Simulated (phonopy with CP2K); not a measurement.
# Atomic motion in the optical modes of SiTe₂

A single layer of SiTe₂ with a hexagonal cell, 3.2 Å from its lowest to its highest nuclei, a = 3.721 Å in the plane. The arrows show how the atoms move in three of the vibrations at the zone centre; half a period later all arrows turn round. Modes computed with LDA in CP2K and phonopy by finite displacements in a 1 × 1 × 1 supercell (15 × 15 × 1 k-points for the unit cell).

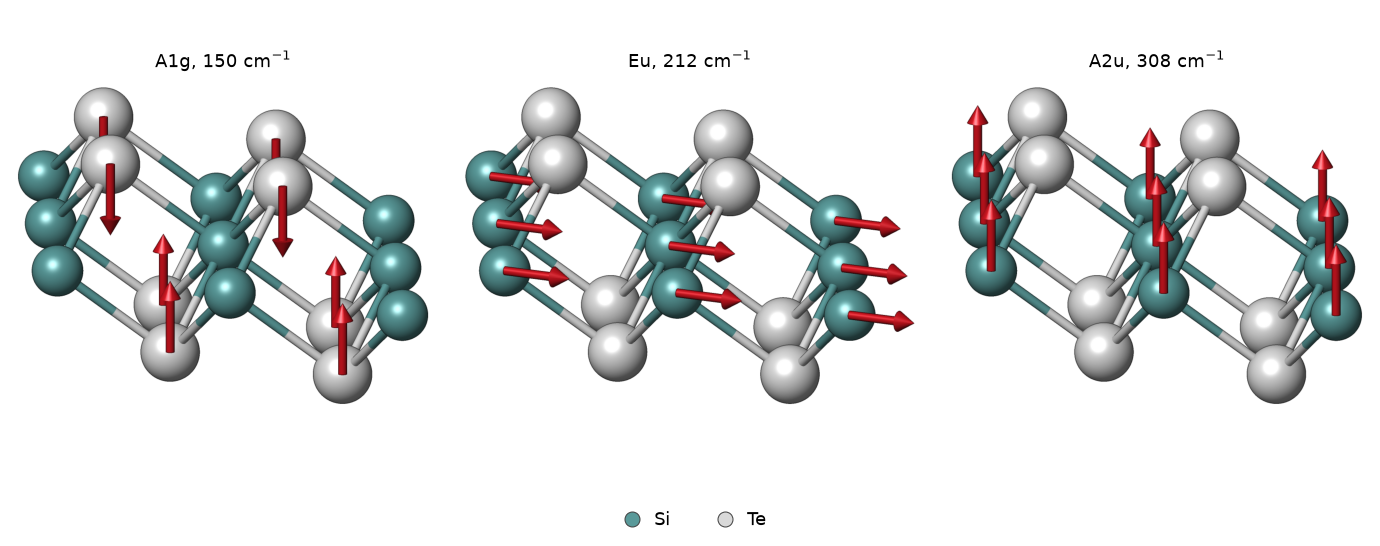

- The A1g mode at 150 cm⁻¹: the Si atom stays at rest and the Te atoms move.
- The Eu mode at 212 cm⁻¹ is twofold, so the motion can also point elsewhere; in it Si has 90 % of the kinetic energy.
- The A2u mode at 308 cm⁻¹: Si has 90 % of the kinetic energy.

The run (CP2K, forces on displaced supercells, LDA, SiTe2, 3 atoms, k-mesh 15×15×1, basis DZVP-MOLOPT-SR-GTH, supercell 1×1×1) took 2.2 min on 2 threads of Intel Xeon at 2.60GHz (Ice Lake), shared host.
